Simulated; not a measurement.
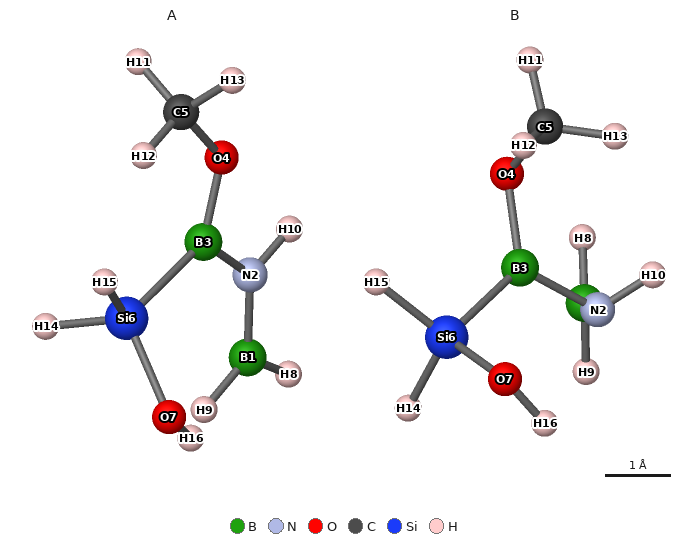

Two geometries of CH9B2NO2Si, drawn at one scale. One is the start of a relaxation, the other its converged end. Style: ball-and-stick. Shown from a free direction.

All numbers below come from an electronic-structure code, RKS LDA/STO-3G. Settings: no spin polarisation; force threshold 0.015 eV/Å; at most 40 steps.

**Which one is relaxed?**

Structure A is the relaxed one. The run was meant to prepare an end point of a later path (torsion) calculation, from a guessed geometry; whether the relaxed structure still is that end point isn't judged here. Over 31 accepted moves (32 points after the start) the energy falls by 4.522 eV. The largest force component goes from 4 to 0.0077 eV/Å. The line search rejected the trial step at point 22 of the run, counted from 0. The atom that moves furthest after the best rigid fit is H8 (2.26 Å). By element the largest moves are H 2.26 Å, O 1.22 Å, B 0.97 Å, N 0.78 Å, C 0.59 Å, Si 0.49 Å. Near-neighbour distances that change, for instance: B1–N2 1.580 → 1.397 Å, B3–O4 1.498 → 1.362 Å, N2–B3 1.550 → 1.468 Å, O4–C5 1.399 → 1.457 Å. Bond angles that change, for instance: B1–N2–B3 109.3° → 128.1°, B1–N2–H10 105.7° → 117.6°, B3–O4–C5 109.2° → 119.8°. Among other motions, groups turn about B3–O4 by about 85°, O4–C5 by about 60°.

Limits of the set-up: STO-3G is a minimal basis, so the numbers are rough.

Run time: the LDA/STO-3G relaxation behind this (16 atoms in its input) took 43 s of wall time on one thread of AMD EPYC 9R45 (Zen 5), with a peak memory of 0.2 GiB. The command was `dft run input.yaml --threads 1 --pin off --max-ram 2048MiB --backend cpu --events-out ev --progress --plain --runs-dir out`. The host was shared with other jobs. The program was a development build.
